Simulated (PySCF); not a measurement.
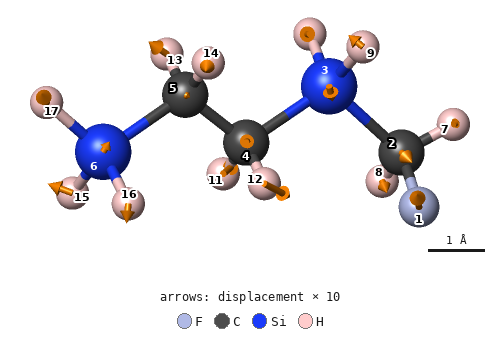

This is a relaxation of C3H11FSi2. The starting structure is drawn; orange arrows show the displacements, magnified 10 times. The two geometries are superimposed by the best rigid fit.

The picture is a ball-and-stick view, seen from a free direction.

The start comes from GFN2-xTB.

All numbers below come from PBE0-D3(BJ)/def2-SVP geometry optimisation, gas phase (PySCF 2.14.0, density-fitted response routines). 

What did the optimiser do to the structure, and how much energy did it gain?

Answer. The energy falls by 2.65 kcal/mol in 4 geometry steps. The largest force component goes from 1 to 0.022 eV/Å. The largest move after the best rigid fit is that of an H atom, 0.085 Å. By element the largest moves are H 0.085 Å, F 0.082 Å, Si 0.040 Å, C 0.038 Å. Among the contacts that change: H–Si 1.464 → 1.496 Å, C–Si 1.919 → 1.902 Å, C–Si 1.899 → 1.883 Å, C–H 1.093 → 1.105 Å. Bond angles that change, for instance: F–C–H 106.3° → 109.0°, Si–C–H 109.3° → 106.9°, Si–C–H 110.0° → 108.0°. The run took of the order of 30 core-seconds on a shared host.
